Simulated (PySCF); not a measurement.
# BH$_{3}$O$_{2}$: frequency calculation

BH$_{3}$O$_{2}$, computed with RKS PBE0-D4/def2-TZVP, density fitting (PySCF 2.14.0).

The geometry comes from this level: PBE0-D4/def2-TZVP.

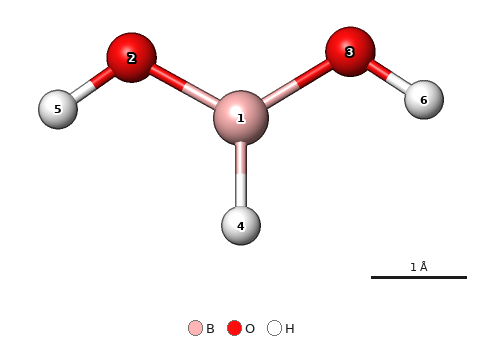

Fig. 1: The input geometry (ball-and-stick view, seen at a tilt; atoms are numbered from 1 in the order of the input). Bond lengths as drawn: B–H 1.20 Å, B–O 1.36 Å and H–O 0.96 Å.

## The input
```python
import json, numpy as np
from pyscf import gto, scf, dft, mp, cc
EV, BOHR = 27.211386245988, 0.529177210903
mol = gto.M(atom="""
B -0.282686 -0.559793 0.308015
O -1.251710 -1.160426 -0.426796
O -0.549199 -0.356385 1.622276
H 0.764575 -0.223439 -0.182996
H -1.001907 -1.274706 -1.344403
H 0.173461 0.070424 2.083862
""", basis="def2-tzvp", charge=0, spin=0, max_memory=8670, verbose=0)
def mean_field(mol, dm=None):
    mf = dft.RKS(mol, xc="pbe0").density_fit()
    mf.conv_tol = 1e-9; mf.grids.level = 4
    mf.kernel(dm0=dm)
    if not mf.converged: mf = mf.newton().run(mf.mo_coeff, mf.mo_occ)
    assert mf.converged
    return mf
def d4(mol):
    from pyscf.dispersion.dftd4 import DFTD4Dispersion
    real = gto.M(atom=[(mol.atom_pure_symbol(i), mol.atom_coord(i)) for i in range(6)], unit='B', charge=mol.charge, spin=None, basis='def2-svp', verbose=0)
    r = DFTD4Dispersion(real, xc="pbe0", atm=True).get_dispersion(grad=True); return r["energy"], r["gradient"]
def energy_and_gradient(mol, dm=None):
    mf = mean_field(mol, dm); e, g = d4(mol)
    return mf, (mf.e_tot + e) * EV, (mf.nuc_grad_method().kernel()[:6] + g) * EV / BOHR
out = {}
from pyscf.hessian import thermo
mf = mean_field(mol); n = mol.natm; h = mf.Hessian().kernel(); x0 = mol.atom_coords()
for i in range(n):
    for a in range(3):
        g = []
        for s in (1, -1):
            x = x0.copy(); x[i, a] += s * 0.005; g.append(d4(mol.set_geom_(x, unit='B', inplace=False))[1])
        h[i, :, a, :] += (g[0] - g[1]) / 0.01
for i in range(n): h[i, i] -= h[i].sum(0)  # translational sum rule: the analytic Hessian lacks the grid's response
w = thermo.harmonic_analysis(mol, h, imaginary_freq=False)['freq_wavenumber']; r = w[w > 0] * 1.239842e-4; T = [298.15, 498.15, 698.15, 898.15]
print("Vibrations: " + " ".join(f"{a:.2f}" for a in w) + f" cm⁻¹, zero-point energy {r.sum() / 2:.6f} eV")
A = [r.sum() / 2 + 8.617333e-5 * t * np.log(1 - np.exp(-r / 8.617333e-5 / t)).sum() for t in T]
out.update(energy=(mf.e_tot + d4(mol)[0]) * EV, converged=True, hessian=(h.transpose(0, 2, 1, 3).reshape(3 * n, -1) * EV / BOHR**2).round(5).tolist(), temperatures=T, free_energy=A)
out['s2'] = mf.spin_square()[0]; out['nelec'] = mol.nelec
print(f"Total energy {out['energy']:.6f} eV, <S^2> {out['s2']:.4f}")
json.dump(out, open("out.json", "w"), default=float)
```

Command:
```bash
OMP_NUM_THREADS=4 python run.py
```

## What the program printed
```
Vibrations: 499.55 508.38 577.53 932.98 955.50 993.47 1118.60 1251.34 1492.36 2565.18 3926.52 3927.81 cm⁻¹, zero-point energy 1.162303 eV
Total energy -4818.652951 eV, <S^2> 0.0000
```

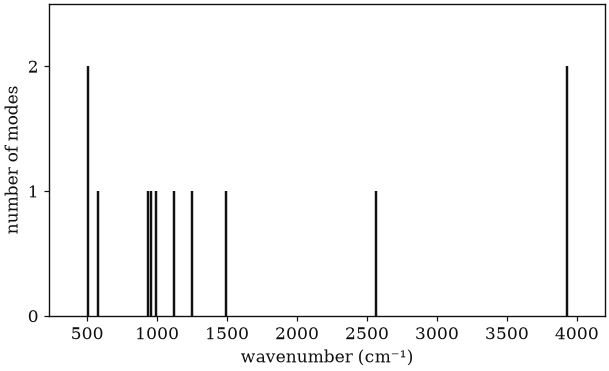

Fig. 2: Harmonic vibrational wavenumbers from the force constants; neighbouring modes closer than 16 cm⁻¹ are counted in one stick. 12 modes from 500 to 3928 cm⁻¹, none imaginary.

## Results in brief

```csv
quantity,value
outcome,converged
total energy,−4818.6530 eV
hardware,"4 threads of Arm Neoverse V2, 23 GiB of memory available, shared host"
wall time,51 s (CPU time 3.1 min)
peak memory,1.4 GiB
```
